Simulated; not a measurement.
# Vibrational modes of W₂N

A single layer of W₂N with a hexagonal cell, 2.9 Å from its lowest to its highest nuclei. The arrows show how the atoms move in two of the vibrations at the zone centre; half a period later all arrows turn round. Modes computed with PBEsol by linear response (a plane-wave cutoff of 420 eV and 18 × 18 × 1 k-points).

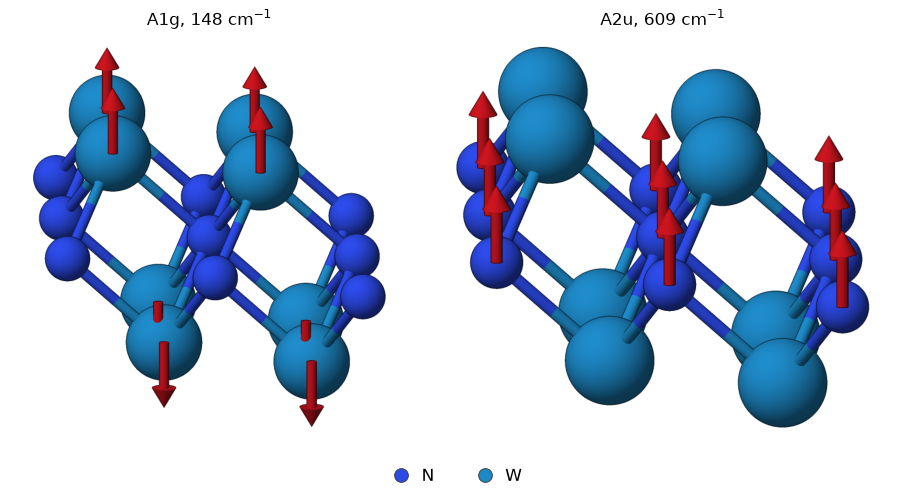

The A1g mode at 148 cm⁻¹: only W atoms move. The A2u mode at 609 cm⁻¹: N has 96 % of the kinetic energy.

Away from the zone centre this structure has imaginary frequencies with PBEsol, so it isn't stable at this level.

Cost of the run (DFPT phonons, PBEsol, W2N, 3 atoms, k-mesh 18×18×1, cutoff 420 eV): 81 s of wall time on 4 threads of Arm Neoverse V1, shared host.
